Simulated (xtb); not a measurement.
# GFN2-xTB run of CH7AsBP (SMILES CB(P)[AsH2])

Aim: the vertical ionisation energy of CH7AsBP at GFN2-xTB, from 2 runs. 

The calculation is run with xtb 6.7.1.

18 further runs of the same task are left out: 18 set aside as unsound or not needed.

### Step 1. The molecule

The species is CH7AsBP (11 atoms), meant as a singlet with charge 0. As SMILES, `CB(P)[AsH2]`. The shape comes from GFN2-xTB, which is rough for such elements, and wasn't checked as a minimum. This is one conformer, not always the lowest.

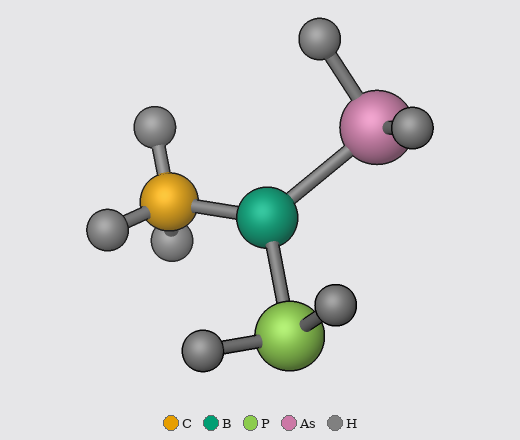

Viewed from a chosen angle; carbon amber, boron teal, phosphorus green, arsenic pink, hydrogen grey.

### Step 2. Energy and gradient at GFN2-xTB

Contents of geom.xyz:

```xyz
11
start
C     -0.44444     1.42314    -0.01944
B     -0.19612    -0.13411    -0.02537
P     -0.45191    -1.09084     1.57438
As    -0.05821    -1.13288    -1.77081
H     -0.05649     1.93178     0.86377
H     -0.05198     1.93213    -0.90215
H     -1.52525     1.59420    -0.01438
H      0.60922    -1.97655     1.48937
H      0.17371    -0.25169     2.47856
H      0.98272    -0.21658    -2.35206
H      1.01876    -2.07859    -1.32187
```

Started as:

```console
xtb geom.xyz --chrg 0 --grad --gfn2 -P 1 | tee run.log
```

Log:

```text
* xtb version 6.7.1
[...]
          :  # basis functions                  35          :
[...]
          :  # electrons                        24          :
[...]
          :  Hamiltonian                  GFN2-xTB          :
[...]
          :  net charge                          0          :
          :  unpaired electrons                  0          :
[...]
   *** convergence criteria satisfied after 13 iterations ***
[...]
         ::                     SUMMARY                     ::
         :::::::::::::::::::::::::::::::::::::::::::::::::::::
         :: total energy             -11.785690555375 Eh    ::
         :: gradient norm              0.000554622488 Eh/a0 ::
         :: HOMO-LUMO gap              2.890216901720 eV    ::
         ::.................................................::
         :: SCC energy               -11.891715549246 Eh    ::
         :: -> isotropic ES            0.018562394833 Eh    ::
         :: -> anisotropic ES          0.001480221933 Eh    ::
         :: -> anisotropic XC          0.003422894372 Eh    ::
         :: -> dispersion             -0.006980844470 Eh    ::
         :: repulsion energy           0.106024993871 Eh    ::
         :: add. restraining           0.000000000000 Eh    ::
         :: total charge               0.000000000000 e     ::
         :::::::::::::::::::::::::::::::::::::::::::::::::::::
[...]
        12        2.0000           -0.3664616              -9.9719 (HOMO)
        13                         -0.2602480              -7.0817 (LUMO)
[...]
     #   Z          covCN         q      C6AA      α(0)
     1   6 C        3.691    -0.186    24.348     7.061
     2   5 B        2.803     0.232    17.828     7.056
     3  15 P        3.017    -0.214   170.154    23.434
     4  33 As       2.992     0.034   213.223    26.759
     5   1 H        0.924     0.036     2.507     2.476
     6   1 H        0.924     0.036     2.505     2.475
     7   1 H        0.924     0.052     2.297     2.370
     8   1 H        0.977     0.040     2.436     2.439
     9   1 H        0.977     0.038     2.470     2.456
    10   1 H        0.971    -0.031     3.655     2.988
    11   1 H        0.971    -0.036     3.745     3.024
[...]
     #   Z sym  total        # sym  WBO       # sym  WBO       # sym  WBO
 ---------------------------------------------------------------------------
     1   6 C    3.973 --     2 B    1.050     5 H    0.971     6 H    0.970
                             7 H    0.942
     2   5 B    3.343 --     3 P    1.099     1 C    1.050     4 As   1.032
     3  15 P    3.062 --     2 B    1.099     9 H    0.948     8 H    0.942
     4  33 As   3.023 --     2 B    1.032    11 H    0.957    10 H    0.956
     5   1 H    0.999 --     1 C    0.971
     6   1 H    0.999 --     1 C    0.970
     7   1 H    0.997 --     1 C    0.942
     8   1 H    0.998 --     3 P    0.942
     9   1 H    0.999 --     3 P    0.948
    10   1 H    0.999 --     4 As   0.956
    11   1 H    0.999 --     4 As   0.957
 ---------------------------------------------------------------------------
[...]
molecular dipole:
                 x           y           z       tot (Debye)
 q only:        0.025       0.212      -0.241
   full:        0.348       0.643       0.259       1.972
molecular quadrupole (traceless):
[...]
          | TOTAL ENERGY              -11.785690555375 Eh   |
          | GRADIENT NORM               0.000554622488 Eh/α |
          | HOMO-LUMO GAP               2.890216901720 eV   |
           -------------------------------------------------
[...]
```

Standard error:

```text
normal termination of xtb
```

It took 0.029 s on 1 thread of Intel Xeon Platinum 8488C (Sapphire Rapids), shared host.

### Step 3. The doublet cation

Contents of input.inp:

```
$chrg 1
$spin 1
$end
```

Contents of geom.xyz:

```xyz
11

C     -0.44444000     1.42314000    -0.01944000
B     -0.19612000    -0.13411000    -0.02537000
P     -0.45191000    -1.09084000     1.57438000
As    -0.05821000    -1.13288000    -1.77081000
H     -0.05649000     1.93178000     0.86377000
H     -0.05198000     1.93213000    -0.90215000
H     -1.52525000     1.59420000    -0.01438000
H      0.60922000    -1.97655000     1.48937000
H      0.17371000    -0.25169000     2.47856000
H      0.98272000    -0.21658000    -2.35206000
H      1.01876000    -2.07859000    -1.32187000
```

Started as:

```console
xtb geom.xyz --grad --input input.inp --gfn2 > geom.out 2> xtb.err
```

Log, shortened:

```text
* xtb version 6.7.1
[...]
          :  # basis functions                  35          :
[...]
          :  # electrons                        23          :
[...]
          :  Hamiltonian                  GFN2-xTB          :
[...]
          :  net charge                          1          :
          :  unpaired electrons                  1          :
[...]
   *** convergence criteria satisfied after 15 iterations ***
[...]
         ::                     SUMMARY                     ::
         :::::::::::::::::::::::::::::::::::::::::::::::::::::
         :: total energy             -11.321738771448 Eh    ::
         :: gradient norm              0.041514888756 Eh/a0 ::
         :: HOMO-LUMO gap              2.770701260764 eV    ::
         ::.................................................::
         :: SCC energy               -11.427763765319 Eh    ::
         :: -> isotropic ES            0.096414511084 Eh    ::
         :: -> anisotropic ES         -0.006939462382 Eh    ::
         :: -> anisotropic XC          0.004653451580 Eh    ::
         :: -> dispersion             -0.006040687557 Eh    ::
         :: repulsion energy           0.106024993871 Eh    ::
         :: add. restraining           0.000000000000 Eh    ::
         :: total charge               1.000000000000 e     ::
         :::::::::::::::::::::::::::::::::::::::::::::::::::::
[...]
        12        1.0000           -0.5610424             -15.2667 (HOMO)
        13                         -0.4592210             -12.4960 (LUMO)
[...]
molecular dipole:
                 x           y           z       tot (Debye)
 q only:       -0.135      -0.890       0.170
   full:        0.028      -0.813       0.146       2.101
molecular quadrupole (traceless):
[...]
          | TOTAL ENERGY              -11.321738771448 Eh   |
          | GRADIENT NORM               0.041514888756 Eh/α |
          | HOMO-LUMO GAP               2.770701260764 eV   |
           -------------------------------------------------
[...]
```

Standard error:

```text
normal termination of xtb
```

Run time: 0.033 s. Hardware: 1 thread of Intel Xeon Platinum 8488C (Sapphire Rapids), shared host.

### Step 4. Outcome

At GFN2-xTB:

| quantity | value |
| --- | --- |
| singlet CH7AsBP: total energy | -11.78569 Eh |
| singlet CH7AsBP: dipole moment | 1.97 D |
| singlet CH7AsBP: HOMO energy | -9.97 eV |
| singlet CH7AsBP: LUMO energy | -7.08 eV |
| singlet CH7AsBP: HOMO–LUMO gap | 2.89 eV |
| singlet CH7AsBP: dispersion energy | -18.33 kJ/mol |
| singlet CH7AsBP: largest force on an atom | 0.017 eV/Å |
| singlet CH7AsBP: mean polarisability (D4 model) | 82.5 bohr³ |
| doublet cation: total energy | -11.32174 Eh |
| doublet cation: HOMO energy (partly filled) | -15.27 eV |
| doublet cation: LUMO energy | -12.50 eV |
| doublet cation: dispersion energy | -15.86 kJ/mol |
| doublet cation: largest force on an atom | 1.530 eV/Å |
| doublet cation: mean polarisability (D4 model) | 78.0 bohr³ |
| vertical ionisation energy (to the doublet cation) | 12.625 eV |

The vertical ionisation energy comes to 12.62 eV (291 kcal/mol). xTB total energies overstate such differences by several eV unless an empirical shift is taken off; none is applied here.
